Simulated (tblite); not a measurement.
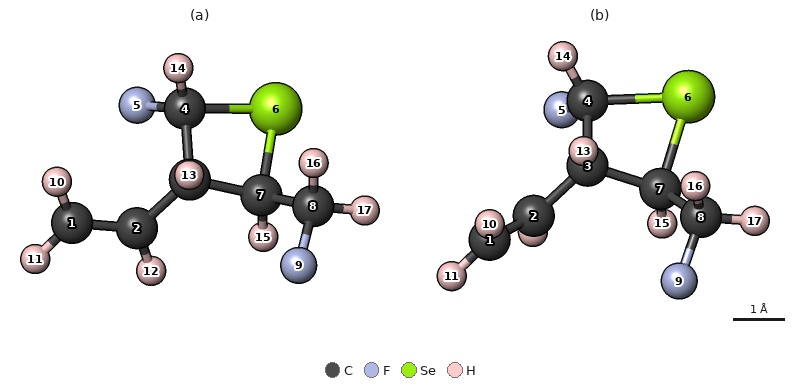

The structure of C6H8F2Se before (left) and after (right) a relaxation, at one scale.

A ball-and-stick model, seen at a tilt.

Level of theory: tblite, GFN2-xTB geometry optimisation, gas phase. 

Describe what moved and what it gained.

The atom that moves furthest after the best rigid fit is H10 (1.35 Å). Largest moves by element: H 1.35 Å, F 0.79 Å, C 0.67 Å, Se 0.48 Å. Near-neighbour distances that change, for instance: C4–Se6 1.952 → 1.995 Å, C4–F5 1.385 → 1.356 Å, C3–H13 1.113 → 1.094 Å, C2–H12 1.100 → 1.081 Å. Among the angles between lasting bonds that change: F5–C4–H14 112.5° → 107.4°, C3–C2–H12 119.9° → 115.2°, C3–C4–H14 112.9° → 117.1°. Among other motions, torsion angles change about C2–C3 by about 55°, C3–C7 by about 20°. Over 116 geometry steps the energy falls by 0.256 eV.
